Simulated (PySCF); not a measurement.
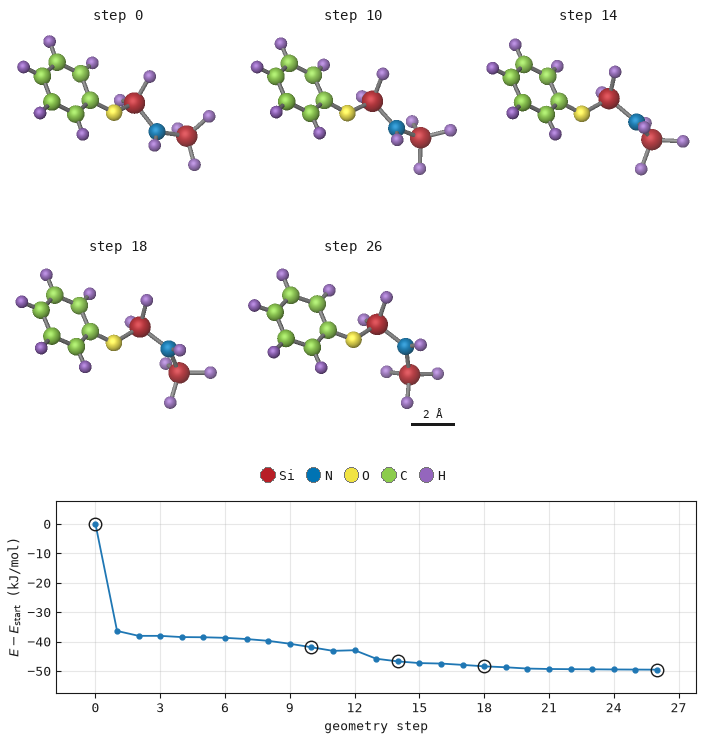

Frames of a relaxation of C6H11NOSi2, marked on the history of the run. The picture is a ball-and-stick view, seen at a tilt.

The start comes from GFN2-xTB. Its atoms were then displaced at random by about 0.01 Å.

The calculation used PBE0-D3(BJ)/def2-SVP geometry optimisation, gas phase in PySCF. 

Describe the path.

Answer. The largest move after the best rigid fit is that of an H atom, 2.09 Å. By element the largest moves are H 2.09 Å, N 1.02 Å, Si 0.68 Å, C 0.37 Å, O 0.31 Å. Near-neighbour distances that change, for instance: O–Si 1.580 → 1.683 Å, H–Si 1.413 → 1.496 Å, H–Si 1.452 → 1.489 Å, C–O 1.380 → 1.350 Å. Among the angles between lasting bonds that change: N–Si–O 100.0° → 109.0°, N–Si–H 105.3° → 112.8°, H–Si–H 113.3° → 107.5°. Among other motions, torsion angles change about N–Si by about 85°, N–Si by about 50°. Over 26 geometry steps the energy falls by 49.5 kJ/mol. Cost: 19 min on 1 thread of Arm Neoverse N1, on a shared host. From step 0 to 10: an H atom moves most (0.74 Å), energy −41.9 kJ/mol. From step 10 to 14: an H atom moves most (0.83 Å), energy −4.81 kJ/mol. From step 14 to 18: an H atom moves most (0.61 Å), energy −1.68 kJ/mol. From step 18 to 26: an H atom moves most (0.82 Å), energy −1.14 kJ/mol.

| step | E − E(0), kJ/mol |
| --- | --- |
| 0 | 0.00 |
| 1 | -36.35 |
| 2 | -38.01 |
| 3 | -38.02 |
| 4 | -38.43 |
| 5 | -38.49 |
| 6 | -38.68 |
| 7 | -39.10 |
| 8 | -39.71 |
| 9 | -40.70 |
| 10 | -41.89 |
| 11 | -43.11 |
| 12 | -42.90 |
| 13 | -45.79 |
| 14 | -46.70 |
| 15 | -47.27 |
| 16 | -47.43 |
| 17 | -47.88 |
| 18 | -48.38 |
| 19 | -48.70 |
| 20 | -49.13 |
| 21 | -49.28 |
| 22 | -49.34 |
| 23 | -49.38 |
| 24 | -49.44 |
| 25 | -49.48 |
| 26 | -49.51 |
